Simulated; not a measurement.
# SrTiO3 (001), TiO2 faces on Al(100): work function and capacitance, part 2 of 5

Aim: how a film of SrTiO3 (001), TiO2 faces changes the work function of Al(100), and how thick it looks to a field.

Plane-wave DFT, PBE-D3(BJ), built-in PAW.

So far, work function, upper face (eV): step 2 (the bare metal) 4.25.

**3. Film on the metal, relaxed, 16 atoms, units 1**

System of this step: 1 unit of SrTiO3 (001), TiO2 faces on Al(100). The cell holds 16 atoms: 8 Al, 2 Ti, 5 O and 1 Sr. Cell: a = 3.905 Å, b = 3.905 Å, c = 30.160 Å, α = 90.0°, β = 90.0°, γ = 90.0°. Regions: metal, 8 atoms (8 Al); film, 8 atoms (2 Ti, 5 O and 1 Sr). Vacuum lies along c.

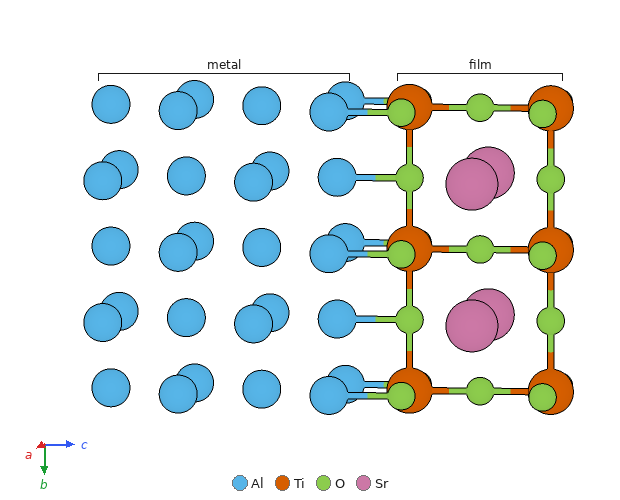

The cell of this step (aluminium blue, titanium orange, oxygen green, strontium pink). 1×2×1 cells are drawn. Some periodic images of atoms are drawn too.

The structure is relaxed first, because levels and dipoles at a surface follow the positions of the outer atoms.

Contents of input.yaml:

```yaml
crystal:
  lattice:
    - [3.905, 0.0, 0.0]
    - [0.0, 3.905, 0.0]
    - [0.0, 0.0, 30.1598006161]
  atoms:
    - { symbol: Al, position: [0.0, 0.5, 0.2984104608] }
    - { symbol: Al, position: [0.5, 0.0, 0.2984104608] }
    - { symbol: Al, position: [0.0, 0.0, 0.3675400139] }
    - { symbol: Al, position: [0.5, 0.5, 0.3675400139] }
    - { symbol: Al, position: [0.0, 0.5, 0.4366695671] }
    - { symbol: Al, position: [0.5, 0.0, 0.4366695671] }
    - { symbol: Al, position: [0.0, 0.0, 0.5057991202] }
    - { symbol: Al, position: [0.5, 0.5, 0.5057991202] }
    - { symbol: Ti, position: [0.5, 0.0, 0.5721125559] }
    - { symbol: O, position: [0.0, 0.0, 0.5721125559] }
    - { symbol: O, position: [0.5, 0.5, 0.5721125559] }
    - { symbol: Sr, position: [0.0, 0.5, 0.6368510475] }
    - { symbol: O, position: [0.5, 0.0, 0.6368510475] }
    - { symbol: Ti, position: [0.5, 0.0, 0.7015895392] }
    - { symbol: O, position: [0.0, 0.0, 0.7015895392] }
    - { symbol: O, position: [0.5, 0.5, 0.7015895392] }
kpoints:
  mp_grid: { grid: [10, 10, 1] }
hamiltonian:
  xc: pbe
  dispersion: d3bj
scf:
  occupations: { method: fermi_dirac, width: 0.1 }
  convergence: { dr2_threshold: 1.0e-09 }
efield:
  axis: 3
  dipole_correction: true
  ramp_position: 0.97
  ramp_width: 0.06
relax:
  f_tol: 0.01
  max_steps: 90
  constraints: [{ sites: [0, 1, 2, 3] }]
output:
  write_potential: true
  write_density: true
  volumetric_format: npy
```

Command:

```console
$ dft run input.yaml --threads 4 --pin off --max-ram 8192MiB --backend cpu --events-out ev --progress --plain --runs-dir out
```

Numbers of over 12 decimals in the logs are rounded to 6 here.

Log:

```text
[...]
Crystal: 16 atoms, lattice volume = 459.908 Å³
Basis set: ecut = 420 eV, 9093 PW (Γ), exchange–correlation on 54×54×432 points (8 copies of the dense FFT grid, shifted against one another)
Bands: 60, of which v1, the nominal top of the filled ones, is band 44 counted from 1 (43 counted from 0)
Symmetry: 8 space group operations
[...]
k-points: 21 of 100
[...]
SCF iter   1: F=—  HF=-15694.512173 eV  |F-HF|=—  |Δ(HF+E_count)|=         —  Δρ=3.83e-3  dr2=1.52e0  ethr=1.77e-3  p=-0.040 e·Å  D=-1.57e-2 V/Å  ΔV_dip=0.47 eV  dr2_dipole=9.81e-1  V_vac-E_F(+/−)=4.54/4.06 eV  ⟨swp⟩=8.4  Hψ=6628  notcnv=0  defer=11
[...]
SCF iter  11: F=-15694.454484 eV  HF=-15694.454484 eV  |F-HF|=1.16e-9  |Δ(HF+E_count)|=   1.14e-8  Δρ=2.66e-7  dr2=3.64e-10  ethr=1.14e-12  p=0.040 e·Å  D=1.57e-2 V/Å  ΔV_dip=-0.47 eV  dr2_dipole=9.82e-12  V_vac-E_F(+/−)=3.86/4.34 eV  ⟨swp⟩=10.0  Hψ=8722  notcnv=0
SCF 1 converged in 11 iterations: F = -15694.454484 eV  dr2 = 3.64e-10
[...]
relax step   1: F+E_penalty+E_count = -15694.45448425 eV  Δ(F+E_penalty+E_count) = +0.000e0 eV  max|allowed force component| = 1.738e0 eV/Å  Δτ_max = 0.0000 Å  (11 SCF iters, accepted)
[...]
SCF iter  11: F=-15694.612077 eV  HF=-15694.612077 eV  |F-HF|=8.31e-10  |Δ(HF+E_count)|=   2.97e-8  Δρ=1.91e-7  dr2=1.97e-10  ethr=1.14e-12  p=0.054 e·Å  D=2.12e-2 V/Å  ΔV_dip=-0.64 eV  dr2_dipole=5.59e-12  V_vac-E_F(+/−)=3.70/4.34 eV  ⟨swp⟩=9.0  Hψ=8122  notcnv=0
SCF 2 converged in 11 iterations: F = -15694.612077 eV  dr2 = 1.97e-10
relax step   2: F+E_penalty+E_count = -15694.61207683 eV  Δ(F+E_penalty+E_count) = -1.576e-1 eV  max|allowed force component| = 1.017e0 eV/Å  Δτ_max = 0.1950 Å  (11 SCF iters, accepted)
SCF iter   1: F=—  HF=-15694.665933 eV  |F-HF|=—  |Δ(HF+E_count)|=         —  Δρ=2.85e-3  dr2=9.94e-2  ethr=1.15e-3  p=0.054 e·Å  D=2.12e-2 V/Å  ΔV_dip=-0.64 eV  dr2_dipole=6.51e-4  V_vac-E_F(+/−)=3.68/4.32 eV  ⟨swp⟩=4.0  Hψ=2729  notcnv=0  defer=10
[...]
SCF iter  11: F=-15694.650812 eV  HF=-15694.650812 eV  |F-HF|=2.18e-9  |Δ(HF+E_count)|=   9.89e-9  Δρ=1.45e-7  dr2=6.35e-11  ethr=1.14e-12  p=0.039 e·Å  D=1.52e-2 V/Å  ΔV_dip=-0.46 eV  dr2_dipole=1.38e-12  V_vac-E_F(+/−)=3.88/4.34 eV  ⟨swp⟩=9.0  Hψ=8225  notcnv=0
SCF 3 converged in 11 iterations: F = -15694.650812 eV  dr2 = 6.35e-11
[...]
relax step   3: F+E_penalty+E_count = -15694.65081169 eV  Δ(F+E_penalty+E_count) = -3.873e-2 eV  max|allowed force component| = 4.248e-1 eV/Å  Δτ_max = 0.0408 Å  (11 SCF iters, accepted)
[...]
relax step   4: F+E_penalty+E_count = -15694.66084939 eV  Δ(F+E_penalty+E_count) = -1.004e-2 eV  max|allowed force component| = 1.058e-1 eV/Å  Δτ_max = 0.0156 Å  (9 SCF iters, accepted)
[...]
relax step   5: F+E_penalty+E_count = -15694.66279815 eV  Δ(F+E_penalty+E_count) = -1.949e-3 eV  max|allowed force component| = 2.550e-2 eV/Å  Δτ_max = 0.0165 Å  (9 SCF iters, accepted)
[...]
relax step   6: F+E_penalty+E_count = -15694.66283942 eV  Δ(F+E_penalty+E_count) = -4.127e-5 eV  max|allowed force component| = 1.949e-2 eV/Å  Δτ_max = 0.0039 Å  (8 SCF iters, accepted)
SCF iter   1: F=—  HF=-15694.662297 eV  |F-HF|=—  |Δ(HF+E_count)|=         —  Δρ=1.78e-4  dr2=2.73e-4  ethr=1.57e-5  p=0.044 e·Å  D=1.73e-2 V/Å  ΔV_dip=-0.52 eV  dr2_dipole=5.10e-5  V_vac-E_F(+/−)=3.81/4.34 eV  ⟨swp⟩=2.1  Hψ=1841  notcnv=0  defer=10
[...]
SCF iter   9: F=-15694.662877 eV  HF=-15694.662877 eV  |F-HF|=1.67e-10  |Δ(HF+E_count)|=   2.61e-9  Δρ=8.80e-8  dr2=5.00e-11  ethr=1.14e-12  p=0.044 e·Å  D=1.73e-2 V/Å  ΔV_dip=-0.52 eV  dr2_dipole=5.87e-13  V_vac-E_F(+/−)=3.81/4.34 eV  ⟨swp⟩=9.1  Hψ=7960  notcnv=0
SCF 7 converged in 9 iterations: F = -15694.662877 eV  dr2 = 5.00e-11
relax step   7: F+E_penalty+E_count = -15694.66287726 eV  Δ(F+E_penalty+E_count) = -3.784e-5 eV  max|allowed force component| = 3.681e-3 eV/Å  Δτ_max = 0.0050 Å  (9 SCF iters, accepted)
NSCF: frozen V_eff on 21 k-points
[...]
WARN: The input density's exchange-correlation potential varies sharply where the density is thin. Do not read a vacuum level from v_tot or v_xc, or from such a field of the output density. On a cell that repeats whose density bears no net charge and no dipole along the vacuum's axis use v_es (v_loc + v_h of the components); under efield.dipole_correction with no amplitude use v_es + v_field, which holds any external [...]
SCF converged after 9 iterations
Free energy (F): -15694.662877 eV
[...]
Internal energy: -15694.508454 eV  (E = F + TS)
E sigma→0 (E₀):  -15694.585666 eV
Entropy (-TS):   -0.154423 eV (-9.651 meV/atom)
Fermi energy:    2.483654 eV
Dipole field:    D = 0.017277 V/Å  (p = 0.043911 e·Å, saw-weighted, corrected)
Work function:   Φ+ = 3.8146 eV   Φ− = 4.3356 eV
[...]
--- Forces (eV/Å), atoms counted from 1 ---
  atom   1  Al    -0.00000000     0.00000000     0.00084594
  atom   2  Al     0.00000000     0.00000000    -0.01476404
  atom   3  Al    -0.00000000     0.00000000     0.00696728
  atom   4  Al     0.00000000     0.00000000     0.00696728
  atom   5  Al     0.00000000     0.00000000    -0.00095266
  atom   6  Al    -0.00000000     0.00000000    -0.00111082
  atom   7  Al    -0.00000000     0.00000000     0.00368069
  atom   8  Al     0.00000000     0.00000000     0.00368069
  atom   9  Ti    -0.00000000     0.00000000     0.00160640
  atom  10  O     -0.00000000     0.00000000    -0.00118869
  atom  11  O      0.00000000     0.00000000    -0.00118869
  atom  12  Sr     0.00000000     0.00000000     0.00028076
  atom  13  O      0.00000000     0.00000000    -0.00108348
  atom  14  Ti     0.00000000     0.00000000     0.00184015
  atom  15  O     -0.00000000     0.00000000    -0.00277190
  atom  16  O      0.00000000     0.00000000    -0.00277190
  max |Σ_I F_I| component: 3.70e-5 eV/Å
--- Band table (eV; the first three rows and the last of 21) ---
  k-point 0: bands = [... 40 lower, 1.3201, 1.7761, 1.8388, 2.3475, 2.3475, 2.5800, 2.7565, 2.7950, ... 12 higher]
  k-point 1: bands = [... 40 lower, 1.3945, 1.8605, 2.0572, 2.3789, 2.7543, 2.7757, 3.0174, 3.0642, ... 12 higher]
  k-point 2: bands = [... 40 lower, 1.4845, 1.6137, 2.1376, 2.4795, 2.9005, 3.2271, 3.4063, 3.4932, ... 12 higher]
  k-point 20: bands = [... 40 lower, -0.1281, 0.1579, 0.1579, 1.0554, 1.8832, 2.5218, 3.1384, 3.1384, ... 12 higher]
--- Relaxed structure (7 steps of the walk, 7 accepted, 0 SCFs on fresh bases) ---
  F+E_penalty+E_count = -15694.66287726 eV   max|allowed force component| = 3.681e-3 eV/Å
  atoms:
    - { symbol: Al, position: [0.0, 0.500000, 0.298410] }
    - { symbol: Al, position: [0.500000, 0.0, 0.298410] }
    - { symbol: Al, position: [0.0, 0.0, 0.367540] }
    - { symbol: Al, position: [0.500000, 0.500000, 0.367540] }
    - { symbol: Al, position: [0, 0.500000, 0.438295] }
    - { symbol: Al, position: [0.500000, 0.0, 0.434814] }
    - { symbol: Al, position: [0, 0.0, 0.505040] }
    - { symbol: Al, position: [0.500000, 0.500000, 0.505040] }
    - { symbol: Ti, position: [0.500000, 0.0, 0.571708] }
    - { symbol: O, position: [0, 0.0, 0.569307] }
    - { symbol: O, position: [0.500000, 0.500000, 0.569307] }
    - { symbol: Sr, position: [0, 0.500000, 0.642018] }
    - { symbol: O, position: [0.500000, 0.0, 0.636504] }
    - { symbol: Ti, position: [0.500000, 0.0, 0.698344] }
    - { symbol: O, position: [0, 0.0, 0.700721] }
    - { symbol: O, position: [0.500000, 0.500000, 0.700721] }
```

Elapsed: 3.3 min, on 4 threads of Intel Xeon at 2.50GHz (Skylake/Cascade Lake), shared host; peak memory 1.2 GiB; 12 min of CPU time.

This run has no spin polarisation, although Ti can carry a moment.

Step by step:

| step | energy less that of the first step (eV) | largest force component (eV/Å) |
| --- | --- | --- |
| 1 | 0.0000 | 1.7384 |
| 2 | -0.1576 | 1.0172 |
| 3 | -0.1963 | 0.4248 |
| 4 | -0.2064 | 0.1058 |
| 5 | -0.2083 | 0.0255 |
| 6 | -0.2084 | 0.0195 |
| 7 | -0.2084 | 0.0037 |

Forces are held to the 8 operations that the run works with; a distortion that breaks them can't arise in this run.

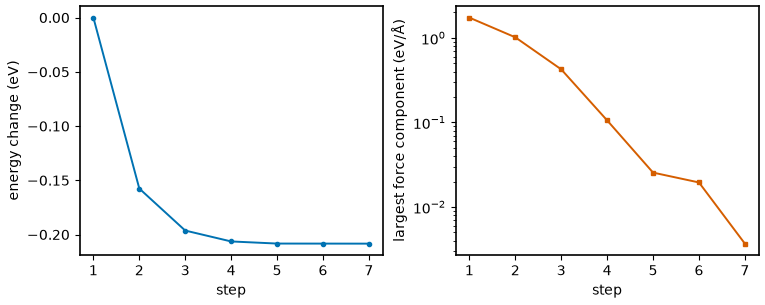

Energy and largest force along the relaxation.

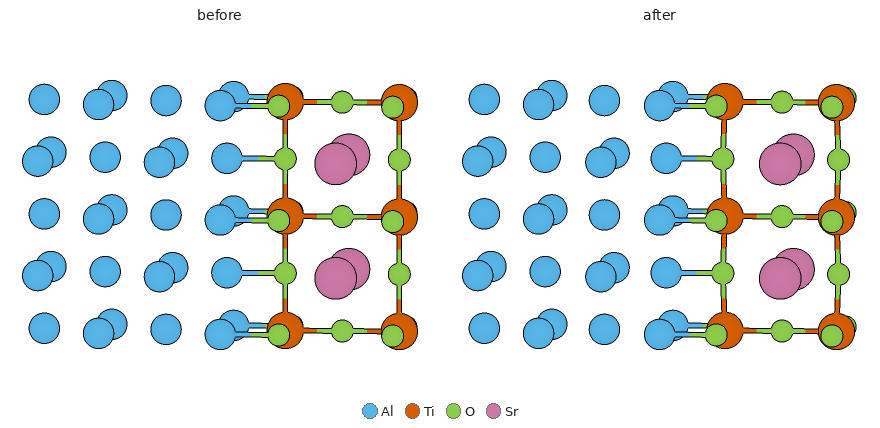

The structure before and after the relaxation, drawn at the same scale.

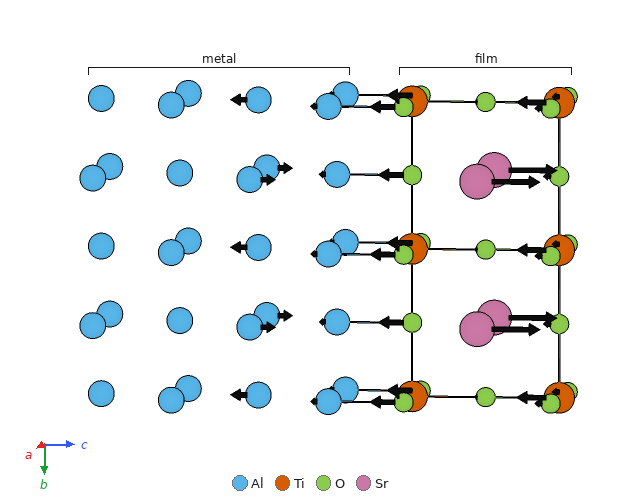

Displacements in the relaxation, exaggerated; the longest in the cell stands for 0.16 Å. 1×2×1 cells are drawn. Some periodic images of atoms are drawn too.

The atoms that moved most (Å):

```csv
atom,dx,dy,dz,length
Sr12,0.000,0.000,0.156,0.156
Ti14,0.000,0.000,-0.098,0.098
O10,0.000,0.000,-0.085,0.085
O11,0.000,0.000,-0.085,0.085
Al6,0.000,0.000,-0.056,0.056
Al5,0.000,0.000,0.049,0.049
O15,0.000,0.000,-0.026,0.026
O16,0.000,0.000,-0.026,0.026
```

This step gave:

| Item | Value |
| --- | --- |
| energy at zero smearing | -15694.5857 eV |
| work function, upper face | 3.815 eV |
| work function, lower face | 4.336 eV |
| dipole along the normal | 0.04391 e·Å |
| step between the vacuum levels | -0.5211 eV |

Running mean over 2.085 and then 3.905 Å of the planar mean; the ramp of the sawtooth is left out. Table of electron's electrostatic potential energy less the Fermi level by z:

```
z (Å)  electron's electrostatic potential energy less the Fermi level (eV)
    4                                                                 4.33
    6                                                                 3.61
    8                                                               -0.512
   10                                                                -4.37
   12                                                                -4.87
   14                                                                -4.93
   16                                                                -5.84
   18                                                                -7.68
   20                                                                -7.72
   22                                                                -2.00
   24                                                                 3.24
   26                                                                 3.81
```

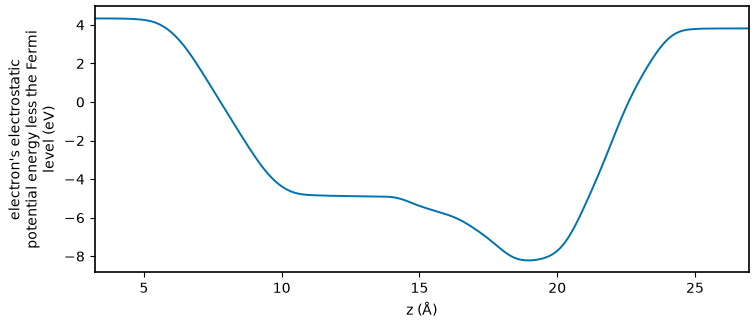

Electron's electrostatic potential energy less the Fermi level, plotted against z.

The relaxation took 7 steps and lowered the energy by 0.21 eV; the largest force on the free atoms ends at 0.0037 eV/Å.

The work function is now 3.81 eV, -0.44 eV from the bare metal.

**4. Atoms held, 16 atoms, units 1, field 0.1 V/Å**

A sawtooth potential applies the field, turning back in the middle of the vacuum. With the dipole correction the typed value is the field outside the slab. The induced dipole is small, so the SCF threshold is tight.

Contents of input.yaml:

```yaml
crystal:
  lattice:
    - [3.905, 0.0, 0.0]
    - [0.0, 3.905, 0.0]
    - [0.0, 0.0, 30.1598006161]
  atoms:
    - { symbol: Al, position: [0.0, 0.5, 0.2984104608] }
    - { symbol: Al, position: [0.5, 0.0, 0.2984104608] }
    - { symbol: Al, position: [0.0, 0.0, 0.3675400139] }
    - { symbol: Al, position: [0.5, 0.5, 0.3675400139] }
    - { symbol: Al, position: [0.0, 0.5, 0.4382954814] }
    - { symbol: Al, position: [0.5, 0.0, 0.4348136176] }
    - { symbol: Al, position: [0.0, 0.0, 0.5050403505] }
    - { symbol: Al, position: [0.5, 0.5, 0.5050403505] }
    - { symbol: Ti, position: [0.5, 0.0, 0.5717084419] }
    - { symbol: O, position: [0.0, 0.0, 0.569307372] }
    - { symbol: O, position: [0.5, 0.5, 0.569307372] }
    - { symbol: Sr, position: [0.0, 0.5, 0.6420175152] }
    - { symbol: O, position: [0.5, 0.0, 0.636504005] }
    - { symbol: Ti, position: [0.5, 0.0, 0.6983435076] }
    - { symbol: O, position: [0.0, 0.0, 0.7007210294] }
    - { symbol: O, position: [0.5, 0.5, 0.7007210294] }
kpoints:
  mp_grid: { grid: [10, 10, 1] }
hamiltonian:
  xc: pbe
  dispersion: d3bj
scf:
  occupations: { method: fermi_dirac, width: 0.1 }
  convergence: { dr2_threshold: 1.0e-10 }
efield:
  axis: 3
  dipole_correction: true
  ramp_position: 0.9735
  ramp_width: 0.0626
  amplitude: 0.1
output:
  write_potential: true
  write_density: true
  volumetric_format: npy
```

Log:

```text
[...]
Crystal: 16 atoms, lattice volume = 459.908 Å³
Basis set: ecut = 420 eV, 9093 PW (Γ)
Bands: 60, of which v1, the nominal top of the filled ones, is band 44 counted from 1 (43 counted from 0)
Symmetry: 8 space group operations
[...]
k-points: 21 of 100
[...]
SCF iter   1: F=—  HF=-15706.532668 eV  |F-HF|=—  |Δ(HF+E_count)|=         —  Δρ=9.17e-2  dr2=5.73e1  ethr=3.10e-3  p=0.128 e·Å  D=5.03e-2 V/Å  ΔV_dip=-1.52 eV  dr2_dipole=4.32e0  V_vac-E_F(+/−)=7.68/6.44 eV  ⟨swp⟩=12.8  Hψ=7471  notcnv=0  defer=11
[...]
SCF iter  19: F=-15694.673289 eV  HF=-15694.673289 eV  |F-HF|=1.66e-10  |Δ(HF+E_count)|=  8.19e-11  Δρ=4.70e-8  dr2=1.16e-11  ethr=1.00e-12  p=0.166 e·Å  D=6.53e-2 V/Å  ΔV_dip=-1.97 eV  dr2_dipole=1.09e-12  V_vac-E_F(+/−)=4.50/3.71 eV  ⟨swp⟩=14.8  Hψ=4501  notcnv=0
SCF 1 converged in 19 iterations: F = -15694.673289 eV  dr2 = 1.16e-11
[...]
WARN: The output density's exchange-correlation potential varies sharply where the density is thin. Do not read a vacuum level from v_tot or v_xc, or from such a field of the output density. On a cell that repeats whose density bears no net charge and no dipole along the vacuum's axis use v_es (v_loc + v_h of the components); under efield.dipole_correction with no amplitude use v_es + v_field, which holds any externa [...]
SCF converged after 19 iterations
Free energy (F): -15694.673289 eV
[...]
Internal energy: -15694.519112 eV  (E = F + TS)
E sigma→0 (E₀):  -15694.596200 eV
Entropy (-TS):   -0.154177 eV (-9.636 meV/atom)
Fermi energy:    2.448455 eV
Dipole field:    D = 0.065310 V/Å  (p = 0.165993 e·Å, saw-weighted, corrected)
Work function:   not extracted (applied field tilts the vacuum); planar V_es + V_field profile in the machine report
[...]
--- Band table (eV; the first three rows and the last of 21) ---
  k-point 0: bands = [... 40 lower, 1.2854, 1.7405, 1.8036, 2.3168, 2.3168, 2.5457, 2.7211, 2.7807, ... 12 higher]
  k-point 1: bands = [... 40 lower, 1.3599, 1.8252, 2.0227, 2.3483, 2.7243, 2.7409, 3.0040, 3.0290, ... 12 higher]
  k-point 2: bands = [... 40 lower, 1.4450, 1.5792, 2.1019, 2.4490, 2.8687, 3.1926, 3.3733, 3.4734, ... 12 higher]
  k-point 20: bands = [... 40 lower, -0.1611, 0.1240, 0.1240, 1.0524, 1.8456, 2.4821, 3.1004, 3.1004, ... 12 higher]
```

The job ended after 66 s (4 threads; peak memory 1.2 GiB).

In the SCF lines HF is the Harris–Foulkes energy and dr2 the Hartree energy of the density residual, in eV; the loop may stop once dr2 is under the threshold and the program's other checks hold. Hψ counts applications of the Hamiltonian.

Numbers from this step:

- energy at zero smearing: -15694.5962 eV
- dipole along the normal: 0.1660 e·Å

The dipole is 0.166 e·Å.

**5. Atoms held, 16 atoms, units 1, field -0.1 V/Å**

input.yaml, as its differences from that of step 4:

```diff
@@ -35,3 +35,3 @@
   ramp_width: 0.0626
-  amplitude: 0.1
+  amplitude: -0.1
 output:
```

Log:

```text
[...]
Crystal: 16 atoms, lattice volume = 459.908 Å³
Basis set: ecut = 420 eV, 9093 PW (Γ)
Bands: 60, of which v1, the nominal top of the filled ones, is band 44 counted from 1 (43 counted from 0)
Symmetry: 8 space group operations
[...]
k-points: 21 of 100
[...]
SCF iter   1: F=—  HF=-15706.525810 eV  |F-HF|=—  |Δ(HF+E_count)|=         —  Δρ=9.16e-2  dr2=5.74e1  ethr=3.10e-3  p=-0.128 e·Å  D=-5.04e-2 V/Å  ΔV_dip=1.52 eV  dr2_dipole=4.11e0  V_vac-E_F(+/−)=6.39/7.64 eV  ⟨swp⟩=13.4  Hψ=7606  notcnv=0  defer=11
[...]
SCF iter  19: F=-15694.664504 eV  HF=-15694.664504 eV  |F-HF|=4.73e-11  |Δ(HF+E_count)|=  1.64e-11  Δρ=4.55e-8  dr2=9.15e-12  ethr=1.00e-12  p=-0.078 e·Å  D=-3.07e-2 V/Å  ΔV_dip=0.93 eV  dr2_dipole=4.13e-14  V_vac-E_F(+/−)=3.06/4.91 eV  ⟨swp⟩=3.0  Hψ=2477  notcnv=0
SCF 1 converged in 19 iterations: F = -15694.664504 eV  dr2 = 9.15e-12
[...]
SCF converged after 19 iterations
Free energy (F): -15694.664504 eV
[...]
Internal energy: -15694.509809 eV  (E = F + TS)
E sigma→0 (E₀):  -15694.587157 eV
Entropy (-TS):   -0.154695 eV (-9.668 meV/atom)
Fermi energy:    2.522803 eV
Dipole field:    D = -0.030744 V/Å  (p = -0.078140 e·Å, saw-weighted, corrected)
Work function:   not extracted (applied field tilts the vacuum); planar V_es + V_field profile in the machine report
[...]
--- Band table (eV; the first three rows and the last of 21) ---
  k-point 0: bands = [... 40 lower, 1.3588, 1.8157, 1.8780, 2.3823, 2.3823, 2.6179, 2.7958, 2.8144, ... 12 higher]
  k-point 1: bands = [... 40 lower, 1.4332, 1.8997, 2.0956, 2.4136, 2.7883, 2.8142, 3.0357, 3.1034, ... 12 higher]
  k-point 2: bands = [... 40 lower, 1.5280, 1.6521, 2.1772, 2.5141, 2.9362, 3.2653, 3.4430, 3.5170, ... 12 higher]
  k-point 20: bands = [... 40 lower, -0.0912, 0.1960, 0.1960, 1.0630, 1.9248, 2.5654, 3.1803, 3.1803, ... 12 higher]
```

Elapsed: 72 s, on 4 threads; peak memory 1.3 GiB.

Numbers from this step:

- energy at zero smearing: -15694.5872 eV
- dipole along the normal: -0.07814 e·Å

The dipole is -0.0781 e·Å.

(Part 2 of 5 ends here.)

[Logs are printed without paths, hosts, clocks, repeated set-up lines and the standing remarks that a program may print on its own settings, such as how far it seeks lower states.]

[Hosts, paths, dates, database ids (printed as entryN), source tags and the programs' standing remarks are cut or masked in the printed files.]

[Maps of the electrostatic potential energy from the program leave out the sawtooth potential of an applied field or a dipole correction, so their vacuum need not be flat; planar profiles and work functions include it.]
